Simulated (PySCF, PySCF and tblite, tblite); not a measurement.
# C6H12O: conformers and averaged spectra

Which conformers does C6H12O (`C[C@H]1CCCOC1`) populate, and what do their averaged NMR parameters look like?

Computed with tblite 0.8.0 (tight binding) and PySCF 2.14.0 (DFT, with response routines of our own); each step states its level. Atoms count from 0 throughout.

## 1. The starting structure

19 atoms, charge 0, multiplicity 1; geometry from: MMFF94s geometry.

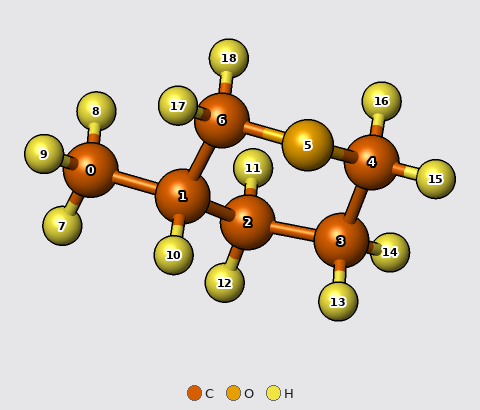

The starting geometry (carbon orange, oxygen amber, hydrogen yellow), atoms numbered.

## 2. GFN2-xTB relaxation, conformer 1

Job settings and geometry (Å):

```
{"job": {"xc": "GFN2-xTB", "basis": "xTB", "kind": "relax"}, "charge": 0, "multiplicity": 1}
C      2.202900     0.158100    -0.540900
C      0.859000     0.202700     0.194400
C     -0.204700     0.904800    -0.619500
C     -1.567900     0.835000     0.068200
C     -1.893100    -0.612500     0.463500
O     -0.859000    -1.167600     1.259300
C      0.397800    -1.208900     0.570400
H      2.539400     1.178900    -0.775700
H      2.116000    -0.402400    -1.476300
H      2.963400    -0.316800     0.075900
H      0.995800     0.766300     1.131600
H     -0.296300     0.440000    -1.612000
H      0.053400     1.959500    -0.772700
H     -1.523500     1.438300     0.983900
H     -2.355900     1.247800    -0.563400
H     -2.821600    -0.641100     1.049600
H     -2.036500    -1.231700    -0.430200
H      1.121000    -1.691200     1.244500
H      0.300000    -1.850100    -0.304700
```

Started as:

```sh
$ OMP_NUM_THREADS=1 python ens_run.py task.json out
```

One launch serves the whole session.

What it wrote:

```text
step      E/eV     max force
  0    -627.05023    0.876
  1    -627.07515    0.298
  2    -627.08180    0.257
  3    -627.09069    0.229
  4    -627.09561    0.187
  5    -627.09846    0.102
  6    -627.09978    0.080
  7    -627.10085    0.085
  8    -627.10156    0.057
  9    -627.10207    0.054
 10    -627.10256    0.063
 11    -627.10325    0.092
 12    -627.10403    0.082
 13    -627.10461    0.043
 14    -627.10491    0.034
 15    -627.10491    0.034
 16    -627.10502    0.032
 17    -627.10534    0.021
 18    -627.10539    0.020
 19    -627.10554    0.021
 20    -627.10559    0.021
 21    -627.10566    0.019
 22    -627.10573    0.021
 23    -627.10583    0.021
 24    -627.10592    0.020
 25    -627.10600    0.022
 26    -627.10607    0.017
 27    -627.10615    0.021
 28    -627.10624    0.022
 29    -627.10632    0.021
 30    -627.10639    0.017
 31    -627.10643    0.016
 32    -627.10646    0.012
 33    -627.10648    0.011
 34    -627.10649    0.010
 35    -627.10651    0.008
 36    -627.10652    0.009
 37    -627.10653    0.008
 38    -627.10654    0.007
 39    -627.10655    0.008
 40    -627.10656    0.008
 41    -627.10656    0.006
 42    -627.10657    0.004
 43    -627.10657    0.005
 44    -627.10657    0.005
 45    -627.10658    0.006
 46    -627.10658    0.006
 47    -627.10659    0.004
 48    -627.10659    0.004
```

Gain 0.056 eV; displacement 0.04 Å root mean square.

**GFN2-xTB relaxation, conformer 2**

Job settings and geometry (Å):

```
{"job": {"xc": "GFN2-xTB", "basis": "xTB", "kind": "relax"}, "charge": 0, "multiplicity": 1}
C     -1.912500    -0.323600    -0.305600
C     -0.869500     0.491900     0.444900
C      0.138400    -0.437700     1.177500
C      1.110500    -1.078800     0.195800
C      1.726500    -0.050400    -0.716700
O      0.709800     0.694600    -1.403000
C     -0.109900     1.429100    -0.496300
H     -2.654200     0.352600    -0.754600
H     -2.450400    -0.996800     0.375500
H     -1.488500    -0.926100    -1.101500
H     -1.392000     1.089900     1.203500
H     -0.402600    -1.206800     1.750700
H      0.693600     0.163800     1.908700
H      1.900500    -1.613200     0.755300
H      0.575700    -1.826500    -0.391700
H      2.376700     0.641200    -0.161400
H      2.341200    -0.542500    -1.479800
H      0.511700     2.125400     0.070900
H     -0.814800     2.023200    -1.079500
```

What it wrote:

```text
step      E/eV     max force
  0    -626.99117    0.977
  1    -627.02812    0.321
  2    -627.03658    0.328
  3    -627.04536    0.260
  4    -627.05131    0.198
  5    -627.05492    0.119
  6    -627.05632    0.078
  7    -627.05710    0.069
  8    -627.05765    0.056
  9    -627.05801    0.043
 10    -627.05825    0.035
 11    -627.05825    0.035
 12    -627.05837    0.029
 13    -627.05870    0.028
 14    -627.05880    0.028
 15    -627.05913    0.039
 16    -627.05945    0.042
 17    -627.05988    0.047
 18    -627.06021    0.054
 19    -627.06050    0.048
 20    -627.06079    0.039
 21    -627.06112    0.043
 22    -627.06140    0.036
 23    -627.06158    0.029
 24    -627.06169    0.027
 25    -627.06180    0.022
 26    -627.06192    0.025
 27    -627.06205    0.024
 28    -627.06218    0.028
 29    -627.06233    0.029
 30    -627.06247    0.026
 31    -627.06259    0.027
 32    -627.06266    0.024
 33    -627.06273    0.020
 34    -627.06282    0.024
 35    -627.06291    0.022
 36    -627.06299    0.019
 37    -627.06304    0.016
 38    -627.06309    0.016
 39    -627.06315    0.019
 40    -627.06322    0.020
 41    -627.06330    0.022
 42    -627.06336    0.019
 43    -627.06340    0.015
 44    -627.06344    0.019
 45    -627.06348    0.018
 46    -627.06353    0.016
 47    -627.06359    0.017
 48    -627.06363    0.015
 49    -627.06366    0.013
 50    -627.06368    0.011
 51    -627.06370    0.010
 52    -627.06372    0.009
 53    -627.06375    0.009
 54    -627.06377    0.009
 55    -627.06379    0.009
 56    -627.06380    0.009
 57    -627.06382    0.007
 58    -627.06383    0.006
 59    -627.06383    0.005
 60    -627.06384    0.004
```

Gain 0.073 eV; displacement 0.07 Å root mean square.

## 3. DFT optimisation, start 1: PBE0-D3(BJ)/def2-SVP

Job settings and geometry (Å):

```
{"job": {"kind": "geom", "xc": "PBE0", "basis": "def2-SVP", "d3": "d3bj", "grid": 1, "maxiter": 40}, "charge": 0, "multiplicity": 1}
C      2.197722     0.164479    -0.523029
C      0.859742     0.215760     0.204622
C     -0.218836     0.895121    -0.643164
C     -1.555097     0.843998     0.094512
C     -1.875306    -0.605619     0.460066
O     -0.855874    -1.185932     1.240487
C      0.380116    -1.195587     0.564774
H      2.533901     1.169236    -0.768380
H      2.106462    -0.402563    -1.447373
H      2.953464    -0.310931     0.097780
H      0.975946     0.778866     1.137014
H     -0.309114     0.371345    -1.598917
H      0.061598     1.929678    -0.851601
H     -1.489471     1.433305     1.011214
H     -2.356088     1.251842    -0.523724
H     -2.782980    -0.668288     1.064083
H     -2.019112    -1.193885    -0.461288
H      1.083783    -1.682646     1.243622
H      0.299340    -1.798927    -0.354688
```

What it wrote:

```text
step      E/eV     max force
  0     -8449.35275   0.8416
  1     -8449.39602   0.1707
  2     -8449.39726   0.0103
```

It took 65 s on 1 thread of AMD EPYC, shared host; peak memory 0.65 GiB.

Gain 0.045 eV; displacement 0.02 Å root mean square.

## 4. DFT optimisation, start 2: PBE0-D3(BJ)/def2-SVP

Job settings and geometry (Å):

```
{"job": {"kind": "geom", "xc": "PBE0", "basis": "def2-SVP", "d3": "d3bj", "grid": 1, "maxiter": 40}, "charge": 0, "multiplicity": 1}
C     -1.899424    -0.334221    -0.319771
C     -0.871010     0.482627     0.458927
C      0.138220    -0.405457     1.197586
C      1.072832    -1.099782     0.208760
C      1.697760    -0.056568    -0.717273
O      0.719762     0.703442    -1.388184
C     -0.098892     1.412226    -0.487982
H     -2.689963     0.314243    -0.690852
H     -2.346726    -1.095148     0.315969
H     -1.431153    -0.817058    -1.173139
H     -1.395161     1.104141     1.193373
H     -0.387231    -1.145316     1.804530
H      0.732390     0.219069     1.870678
H      1.861879    -1.633477     0.740507
H      0.513673    -1.820894    -0.387997
H      2.348704     0.612301    -0.130059
H      2.294281    -0.531186    -1.499539
H      0.517456     2.108771     0.104450
H     -0.787202     1.991536    -1.107446
```

What it wrote:

```text
step      E/eV     max force
  0     -8449.31331   0.7817
  1     -8449.35011   0.1866
  2     -8449.35013   0.0860
  3     -8449.35167   0.0264
  4     -8449.35187   0.0485
  5     -8449.35196   0.0028
```

Wall time 2.2 min (1 thread of AMD EPYC, shared host); peak memory 0.66 GiB.

The energy fell by 0.039 eV, and the atoms moved 0.04 Å (root mean square).

## 5. Shieldings, conformer 1: PBE0/pcSseg-1

Job settings and geometry (Å):

```
{"job": {"xc": "PBE0", "basis": "pcSseg-1", "kind": "nmr", "pop": true}, "charge": 0, "multiplicity": 1}
C      2.199899     0.155486    -0.526538
C      0.864527     0.207893     0.196084
C     -0.220035     0.907317    -0.622907
C     -1.566671     0.833573     0.087065
C     -1.878535    -0.604895     0.468845
O     -0.853145    -1.169402     1.243066
C      0.378910    -1.188949     0.574974
H      2.554446     1.166685    -0.779346
H      2.118685    -0.412027    -1.468782
H      2.975575    -0.327228     0.088913
H      0.989923     0.767710     1.141486
H     -0.296511     0.408310    -1.607607
H      0.064747     1.953208    -0.825276
H     -1.537703     1.444043     1.005486
H     -2.373288     1.237800    -0.546337
H     -2.799336    -0.670589     1.067658
H     -2.035857    -1.208143    -0.451860
H      1.097199    -1.682747     1.247950
H      0.307367    -1.808793    -0.346864
```

What it wrote:

```text
coarse grid: 15048 points
cycle   1  E = -310.5527379867  dE =  7.811e-01  |g| = 5.794e-01  |ddm| = 3.683e+00
cycle   2  E = -310.5042429138  dE =  4.850e-02  |g| = 7.863e-01  |ddm| = 1.300e+00
cycle   3  E = -310.6230682158  dE = -1.188e-01  |g| = 8.559e-02  |ddm| = 8.419e-01
cycle   4  E = -310.6242252986  dE = -1.157e-03  |g| = 3.483e-02  |ddm| = 8.492e-02
cycle   5  E = -310.6244992534  dE = -2.740e-04  |g| = 6.606e-03  |ddm| = 3.464e-02
cycle   6  E = -310.6245076755  dE = -8.422e-06  |g| = 1.907e-03  |ddm| = 7.443e-03
final grid: 142920 points
cycle   7  E = -310.6793564937  dE = -3.908e-05  |g| = 1.290e-02  |ddm| = 3.502e-02
cycle   8  E = -310.6793223738  dE =  3.412e-05  |g| = 1.861e-02  |ddm| = 2.318e-02
cycle   9  E = -310.6793911018  dE = -6.873e-05  |g| = 1.302e-03  |ddm| = 1.426e-02
cycle  10  E = -310.6793914581  dE = -3.563e-07  |g| = 2.601e-04  |ddm| = 1.492e-03
cycle  11  E = -310.6793914712  dE = -1.316e-08  |g| = 6.482e-05  |ddm| = 3.112e-04
cycle  12  E = -310.6793914721  dE = -8.469e-10  |g| = 2.194e-05  |ddm| = 7.598e-05
converged SCF energy = -310.6793914721

GIAO shielding tensors (ppm)
atom      isotropic    diamagn.    paramagn.     s11        s22        s33       span
  0 C      165.245     245.696     -80.451    150.919    156.186    188.631     37.712
  1 C      152.068     248.625     -96.557    142.300    147.926    165.977     23.677
  2 C      150.033     247.839     -97.807    138.963    151.045    160.089     21.126
  3 C      155.803     247.947     -92.144    147.338    158.026    162.045     14.707
  4 C      115.534     244.101    -128.567     91.498    102.721    152.382     60.884
  5 O      283.959     395.383    -111.424    230.982    297.201    323.694     92.712
  6 C      108.224     245.225    -137.001     80.906     96.217    147.548     66.642
  7 H       30.372      28.855       1.517     26.247     27.884     36.984     10.737
  8 H       30.855      29.599       1.256     26.941     29.031     36.595      9.654
  9 H       30.409      28.647       1.762     25.900     27.731     37.595     11.695
 10 H       29.974      32.500      -2.526     26.167     29.021     34.734      8.567
 11 H       30.485      32.001      -1.516     26.986     29.738     34.732      7.746
 12 H       29.655      31.296      -1.642     24.922     28.525     35.517     10.594
 13 H       29.729      30.284      -0.555     26.007     27.650     35.531      9.524
 14 H       30.085      29.466       0.618     25.783     27.539     36.932     11.149
 15 H       27.461      27.954      -0.492     23.028     26.346     33.010      9.982
 16 H       28.211      29.407      -1.196     23.595     27.445     33.591      9.996
 17 H       27.523      29.981      -2.458     22.799     28.017     31.754      8.954
 18 H       28.588      30.839      -2.251     23.904     29.342     32.518      8.613
```

Run time: 51 s. Hardware: 1 thread of AMD EPYC, shared host; peak memory 1.1 GiB.

Key values: HOMO -7.12 eV, LUMO 1.49 eV; dipole 1.41 D.

## 6. Single-point energy, conformer 1: PBE0/def2-TZVP

The job, as its differences from that of step 5:

```diff
@@ -1,2 +1,2 @@
-{"job": {"xc": "PBE0", "basis": "pcSseg-1", "kind": "nmr", "pop": true}, "charge": 0, "multiplicity": 1}
+{"job": {"xc": "PBE0", "basis": "def2-TZVP", "kind": "sp"}, "charge": 0, "multiplicity": 1}
 C      2.199899     0.155486    -0.526538
```

What it wrote:

```text
coarse grid: 15048 points
cycle   1  E = -310.7660259315  dE =  7.683e-01  |g| = 6.048e-01  |ddm| = 3.012e+00
cycle   2  E = -310.7008730013  dE =  6.515e-02  |g| = 8.555e-01  |ddm| = 1.833e+00
cycle   3  E = -310.8417698869  dE = -1.409e-01  |g| = 9.751e-02  |ddm| = 1.348e+00
cycle   4  E = -310.8432513727  dE = -1.481e-03  |g| = 4.141e-02  |ddm| = 9.691e-02
cycle   5  E = -310.8436294776  dE = -3.781e-04  |g| = 8.507e-03  |ddm| = 3.894e-02
cycle   6  E = -310.8436437817  dE = -1.430e-05  |g| = 2.330e-03  |ddm| = 9.672e-03
cycle   7  E = -310.8436450195  dE = -1.238e-06  |g| = 4.420e-04  |ddm| = 1.948e-03
final grid: 142920 points
cycle   8  E = -310.8299814669  dE = -1.007e-04  |g| = 1.157e-02  |ddm| = 1.126e-01
cycle   9  E = -310.8299559645  dE =  2.550e-05  |g| = 1.644e-02  |ddm| = 1.946e-02
cycle  10  E = -310.8300077724  dE = -5.181e-05  |g| = 1.512e-03  |ddm| = 1.170e-02
cycle  11  E = -310.8300082087  dE = -4.363e-07  |g| = 3.752e-04  |ddm| = 2.007e-03
cycle  12  E = -310.8300082387  dE = -3.004e-08  |g| = 1.028e-04  |ddm| = 5.922e-04
cycle  13  E = -310.8300082409  dE = -2.191e-09  |g| = 3.025e-05  |ddm| = 1.464e-04
cycle  14  E = -310.8300082411  dE = -2.042e-10  |g| = 4.959e-06  |ddm| = 3.330e-05
converged SCF energy = -310.8300082411
```

Wall time 48 s (1 thread of AMD EPYC, shared host); peak memory 1.1 GiB.

This run: HOMO -7.12 eV, LUMO 1.21 eV; dipole 1.35 D.

## 7. Shieldings, conformer 2: PBE0/pcSseg-1

Job settings and geometry (Å):

```
{"job": {"xc": "PBE0", "basis": "pcSseg-1", "kind": "nmr", "pop": false}, "charge": 0, "multiplicity": 1}
C     -1.916456    -0.326546    -0.318430
C     -0.873605     0.476106     0.451497
C      0.135898    -0.413873     1.188293
C      1.095199    -1.088477     0.211212
C      1.697466    -0.055494    -0.729359
O      0.708782     0.698941    -1.381455
C     -0.100160     1.409400    -0.480377
H     -2.685588     0.335655    -0.745868
H     -2.423842    -1.055485     0.332574
H     -1.456524    -0.873880    -1.154497
H     -1.393173     1.104612     1.196210
H     -0.387480    -1.162599     1.805214
H      0.719370     0.213856     1.885657
H      1.899088    -1.614217     0.751936
H      0.564026    -1.849685    -0.383876
H      2.369740     0.619917    -0.156209
H      2.301853    -0.532583    -1.515455
H      0.522966     2.104184     0.122502
H     -0.787366     2.019416    -1.087031
```

What it wrote:

```text
coarse grid: 15048 points
cycle   1  E = -310.5481416419  dE =  7.719e-01  |g| = 5.881e-01  |ddm| = 3.667e+00
cycle   2  E = -310.4890302156  dE =  5.911e-02  |g| = 8.228e-01  |ddm| = 1.321e+00
cycle   3  E = -310.6207404293  dE = -1.317e-01  |g| = 8.260e-02  |ddm| = 8.744e-01
cycle   4  E = -310.6217941414  dE = -1.054e-03  |g| = 3.488e-02  |ddm| = 8.311e-02
cycle   5  E = -310.6220611844  dE = -2.670e-04  |g| = 7.996e-03  |ddm| = 3.455e-02
cycle   6  E = -310.6220740902  dE = -1.291e-05  |g| = 1.544e-03  |ddm| = 8.376e-03
cycle   7  E = -310.6220746259  dE = -5.357e-07  |g| = 3.420e-04  |ddm| = 1.475e-03
final grid: 142920 points
cycle   8  E = -310.6776016292  dE = -5.340e-05  |g| = 1.188e-02  |ddm| = 3.613e-02
cycle   9  E = -310.6775748579  dE =  2.677e-05  |g| = 1.687e-02  |ddm| = 2.050e-02
cycle  10  E = -310.6776312494  dE = -5.639e-05  |g| = 1.273e-03  |ddm| = 1.230e-02
cycle  11  E = -310.6776315721  dE = -3.228e-07  |g| = 3.231e-04  |ddm| = 1.406e-03
cycle  12  E = -310.6776315930  dE = -2.088e-08  |g| = 6.479e-05  |ddm| = 3.616e-04
cycle  13  E = -310.6776315938  dE = -7.615e-10  |g| = 2.578e-05  |ddm| = 8.064e-05
converged SCF energy = -310.6776315938

GIAO shielding tensors (ppm)
atom      isotropic    diamagn.    paramagn.     s11        s22        s33       span
  0 C      166.471     247.063     -80.592    142.261    171.449    185.702     43.441
  1 C      153.897     247.480     -93.584    145.485    152.638    163.567     18.082
  2 C      152.815     246.808     -93.993    141.641    153.727    163.078     21.437
  3 C      161.147     248.230     -87.083    148.052    165.257    170.131     22.078
  4 C      114.352     243.002    -128.650     89.467    100.444    153.146     63.679
  5 O      301.935     395.474     -93.539    259.456    310.705    335.643     76.188
  6 C      110.450     244.639    -134.189     88.563    101.817    140.969     52.406
  7 H       30.360      29.255       1.105     26.065     27.560     37.455     11.390
  8 H       30.555      29.626       0.930     26.081     28.448     37.137     11.056
  9 H       29.388      30.141      -0.753     25.172     29.689     33.304      8.132
 10 H       30.105      31.874      -1.769     25.436     28.376     36.504     11.068
 11 H       29.821      30.912      -1.091     25.786     27.813     35.863     10.077
 12 H       29.730      31.251      -1.521     26.122     27.681     35.387      9.265
 13 H       30.377      29.552       0.825     26.170     27.583     37.380     11.210
 14 H       29.447      30.675      -1.227     25.864     28.249     34.229      8.366
 15 H       28.084      29.077      -0.993     23.058     27.603     33.591     10.534
 16 H       27.410      28.021      -0.612     23.011     26.255     32.963      9.952
 17 H       27.931      30.200      -2.269     23.431     27.380     32.982      9.551
 18 H       27.725      29.808      -2.083     23.689     26.681     32.806      9.118
```

It took 45 s on 1 thread of AMD EPYC, shared host; peak memory 1 GiB.

Key values: HOMO -7.13 eV, LUMO 1.33 eV; dipole 1.40 D.

## 8. Single-point energy, conformer 2: PBE0/def2-TZVP

The job, as its differences from that of step 7:

```diff
@@ -1,2 +1,2 @@
-{"job": {"xc": "PBE0", "basis": "pcSseg-1", "kind": "nmr", "pop": false}, "charge": 0, "multiplicity": 1}
+{"job": {"xc": "PBE0", "basis": "def2-TZVP", "kind": "sp"}, "charge": 0, "multiplicity": 1}
 C     -1.916456    -0.326546    -0.318430
```

What it wrote:

```text
coarse grid: 15048 points
cycle   1  E = -310.7595310974  dE =  7.602e-01  |g| = 6.146e-01  |ddm| = 3.018e+00
cycle   2  E = -310.6808171318  dE =  7.871e-02  |g| = 8.972e-01  |ddm| = 1.748e+00
cycle   3  E = -310.8378215848  dE = -1.570e-01  |g| = 9.364e-02  |ddm| = 1.292e+00
cycle   4  E = -310.8391778975  dE = -1.356e-03  |g| = 4.077e-02  |ddm| = 9.546e-02
cycle   5  E = -310.8395311574  dE = -3.533e-04  |g| = 1.053e-02  |ddm| = 3.983e-02
cycle   6  E = -310.8395540933  dE = -2.294e-05  |g| = 1.957e-03  |ddm| = 1.221e-02
cycle   7  E = -310.8395549420  dE = -8.487e-07  |g| = 5.298e-04  |ddm| = 1.996e-03
final grid: 142920 points
cycle   8  E = -310.8274152306  dE = -1.110e-04  |g| = 1.147e-02  |ddm| = 1.384e-01
cycle   9  E = -310.8273914663  dE =  2.376e-05  |g| = 1.603e-02  |ddm| = 2.246e-02
cycle  10  E = -310.8274419825  dE = -5.052e-05  |g| = 1.467e-03  |ddm| = 1.131e-02
cycle  11  E = -310.8274423593  dE = -3.768e-07  |g| = 4.663e-04  |ddm| = 1.788e-03
cycle  12  E = -310.8274424046  dE = -4.529e-08  |g| = 1.111e-04  |ddm| = 7.410e-04
cycle  13  E = -310.8274424071  dE = -2.455e-09  |g| = 3.301e-05  |ddm| = 1.297e-04
cycle  14  E = -310.8274424073  dE = -2.340e-10  |g| = 5.444e-06  |ddm| = 3.540e-05
converged SCF energy = -310.8274424073
```

Run time: 49 s. Hardware: 1 thread of AMD EPYC, shared host; peak memory 1.1 GiB.

This run: HOMO -7.12 eV, LUMO 1.08 eV; dipole 1.36 D.

(Part 1 of 2 ends here.)
